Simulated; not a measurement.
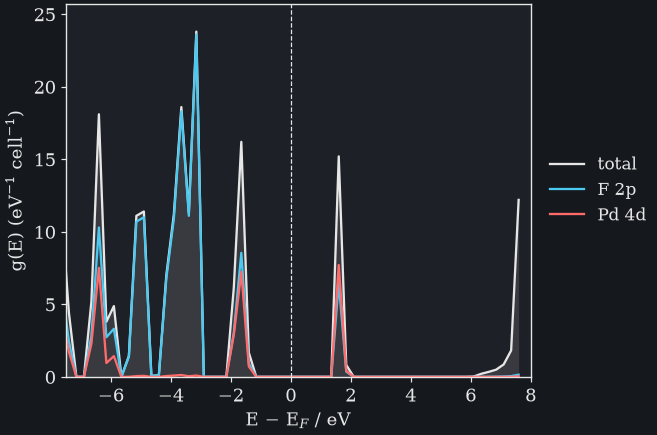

Density of states. Energies are counted from the Fermi level. The partial curves are projected on Löwdin-orthogonalised atomic shells; they sum to less than the total at higher energies, where shells without a projector contribute.

This input was run:

```
crystal:
  lattice:
    - [5.174244, 0.0, 0.0]
    - [-2.587122, 4.481034, 0.0]
    - [-2.587122, 1.493678, 4.864846]
  atoms:
    - { symbol: Pd, position: [0.0, 0.0, 0.0] }
    - { symbol: F, position: [0.245, 0.095, 0.79] }
    - { symbol: F, position: [0.905, 0.36, 0.79] }
    - { symbol: F, position: [0.64, 0.755, 0.79] }
    - { symbol: F, position: [0.755, 0.905, 0.21] }
    - { symbol: F, position: [0.095, 0.64, 0.21] }
    - { symbol: F, position: [0.36, 0.245, 0.21] }
    - { symbol: Ca, position: [0.5, 0.5, 0.5] }
  symmetry: { tolerance: 0.0003 }
kpoints:
  mp_grid: { grid: [6, 6, 5], shift: [0, 0, 0] }
  band_path:
    path:
      - [-0.27048644, -0.45902712, -0.22951356]
      - [-0.5, 0.0, 0.0]
      - [0.0, 0.0, 0.0]
      - [-0.36475678, -0.36475678, 0.0]
    npoints: 17
magnetization:
  spin_polarized: false
scf:
  occupations: { method: gaussian, width: 0.0679 }
  lower_state_search: "off"
  max_iter: 200
hamiltonian:
  pseudopotentials: { kind: paw }
  xc: r2scan
basis:
  ecutwfc: 500
  fft_grid_basis: typed
output:
  forces: true
  stress: true
  eigenvalues: true
  bader: true
  populations: true
  elf: true
  write_potential: true
  volumetric_format: npy
  dos:
    e_range: [-12, 8]
    de: 0.05
    projected: { site_lists: { Ca: [Ca], F: [F], Pd: [Pd] } }
checkpoint:
  read: saved_state
```

Is there a gap at the Fermi level, and how wide?

Answer. There is a gap; over the k points computed it is 2.97 eV.

Where is the tallest peak in the window, and which states make it?

Answer. The tallest peak in the window is at −3.2 eV; by projected weight it is F 2p almost alone.

What is the character of the states on either side of the gap?

Answer. By projected weight, the top eV of the valence band is F 2p (55 %) and Pd 4d (45 %); the bottom eV of the conduction band is Pd 4d (50 %) and F 2p (45 %).

The structure was built from a prototype or by substitution, so it need not be a known phase. The atoms aren't at rest in this cell (largest force 0.9 eV/Å), so the relaxed material can differ. The cell is at 7 GPa in this functional.

Timing: the run behind this (8 atoms in its input) took 1.8 min (wall time) on one thread (processor not recorded). The program was a development build.
